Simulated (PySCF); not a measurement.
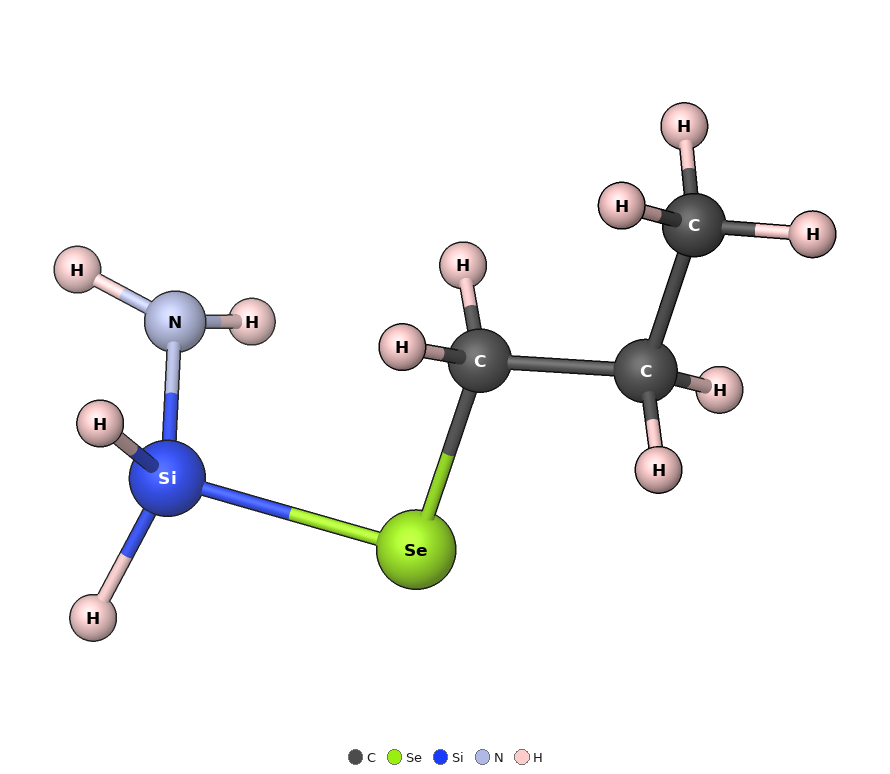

Computed geometry: GFN2-xTB optimisation. No frequency run is at hand to confirm it as a minimum. Level of theory: B3LYP/def2-SVPD, gas phase (PySCF 2.14.0). Excitations: vertical, linear response.

> Give the HOMO energy (Kohn–Sham orbital) at this level.

−6.14 eV.

> What is the HOMO–LUMO gap?

6.06 eV.

> Give the mean static polarisability at this level.

104.6 bohr³.

> Give the brightest of the 8 lowest singlets at this level.

5.63 eV.

The geometry is semi-empirical. Around Se, Si such bond lengths and angles can be off by a tenth of an ångström or more and by several degrees, and values that hang on the shape move with them.

The TDDFT B3LYP/def2-SVPD run behind this (17 atoms in its input) needed 92 s on one thread of Arm Neoverse N1, with a peak memory of 0.9 GiB. The host was shared, so the time is rough.
